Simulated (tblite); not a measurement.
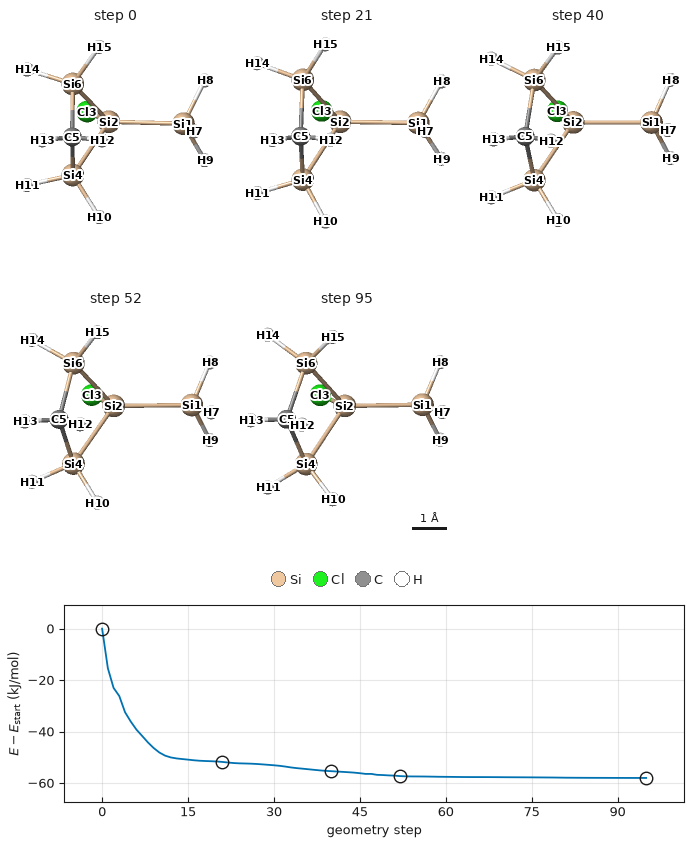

Frames of a relaxation of CH9ClSi4, marked on the history of the run. The picture is a ball-and-stick view, seen at a tilt.

Computed with GFN2-xTB geometry optimisation, gas phase in tblite. 

Q: What happens along the run?

A: Over 95 geometry steps the energy falls by 58.0 kJ/mol. H12 moves most after the best rigid fit: 0.96 Å. Largest moves by element: H 0.96 Å, C 0.51 Å, Si 0.42 Å, Cl 0.16 Å. Near-neighbour distances that change, for instance: Si2–Si4 2.248 → 2.375 Å, Si1–Si2 2.250 → 2.331 Å, Si2–Cl3 2.021 → 2.093 Å, Si4–H10 1.499 → 1.470 Å. Bond angles that change, for instance: Si4–C5–Si6 92.4° → 104.7°, Si1–Si2–Cl3 116.9° → 104.9°, Si1–Si2–Si4 112.5° → 122.7°. Among other motions, torsion angles change about Si2–Si4 by about 25°, Si2–Si6 by about 25°, C5–Si6 by about 20°. The run took 0.97 s on 1 thread of Arm Neoverse V1 (shared host). From step 0 to 21: H atoms move most (0.28 Å), energy −51.8 kJ/mol. From step 21 to 40: H7 moves most (0.38 Å), energy −3.60 kJ/mol. From step 40 to 52: H12 moves most (0.30 Å), energy −1.90 kJ/mol. From step 52 to 95: H12 moves most (0.28 Å), energy −0.72 kJ/mol.
